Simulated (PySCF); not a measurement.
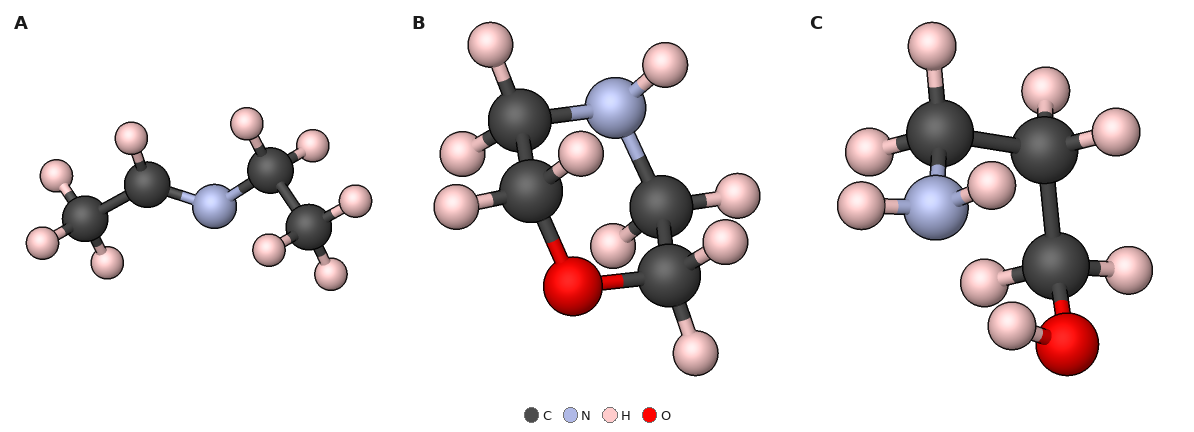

(Drawn from a calculation with PySCF.)

```xyz
14
charge 0, multiplicity 1
N     1.2711    0.7611    0.6402
C     0.9341   -0.5836    0.1818
C    -0.5750   -0.7817    0.1272
C    -1.2743    0.1977   -0.8088
O    -1.1780    1.5219   -0.3813
H     1.0554    0.8639    1.6310
H     2.2651    0.9506    0.5344
H     1.3958   -1.3850    0.7934
H     1.3418   -0.6995   -0.8375
H    -1.0012   -0.6677    1.1406
H    -0.7865   -1.8169   -0.1895
H    -0.8597    0.0598   -1.8335
H    -2.3453   -0.0599   -0.8755
H    -0.2435    1.6395   -0.1227
```

Which picture belongs to the input above?

Answer. C. The file holds C3H9NO, `NCCCO`.

Time and hardware: 3 timed runs behind this (inputs of 14 to 15 atoms) took 18 to 91 s of wall time each, on one thread of Arm Neoverse V2 (where recorded). Some hosts were shared with other jobs.
